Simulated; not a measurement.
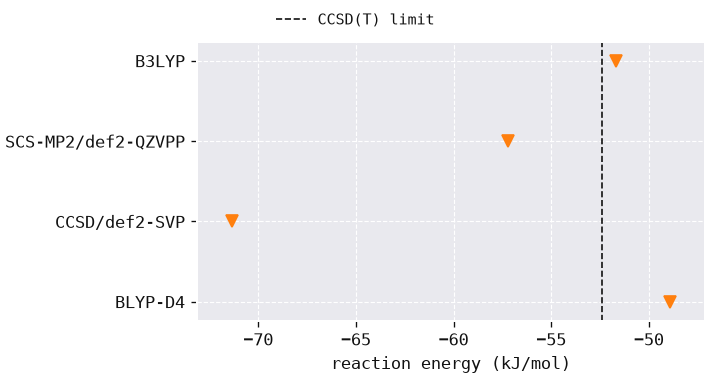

Electronic reaction energy of GaB₂H₄F ([BH2][Ga]([BH2])[F]) + SnNH₅O ([NH2][SnH2][OH]) → BSnNH₆ ([BH2][SnH2][NH2]) + GaBH₃OF ([BH2][Ga]([OH])[F]) (SMILES in brackets) at several levels (functionals in def2-TZVPP unless a basis is named), isolated molecules at PBE0-D4 triple-zeta geometries, minima by their frequencies, no zero-point or thermal terms. The line is frozen-core CCSD(T) at the basis limit (MP2 extrapolated from triple and quadruple zeta, plus CCSD(T) less MP2 in a smaller set). No dispersion term is added to B3LYP. The distance of SCS-MP2/def2-QZVPP and CCSD/def2-SVP to the limit includes basis error. Core potentials past Kr. The limit lies 7.7 kJ/mol from CCSD(T)/def2-TZVPP, so the line itself is uncertain by a part of that.

Which level comes closest to the line (CCSD(T) limit), and which misses most?

Answer. Closest B3LYP (−51.7 kJ/mol), against −52.4 kJ/mol; farthest CCSD/def2-SVP (−71.4 kJ/mol).

What do zero-point energy and temperature add?

Answer. Zero-point change 2.6 kJ/mol; at 298.15 K and 1 bar the CCSD(T) limit plus thermal terms gives an enthalpy of reaction of −50.9 and a free energy of −49.1 kJ/mol (harmonic PBE0-D4 modes, ideal gas).

Known limits of this run: no scalar relativity up to krypton; outer-core shells are correlated without core-valence functions, which makes the correlated values less sure; spin-orbit coupling is left out, and with Sn it can shift these values.
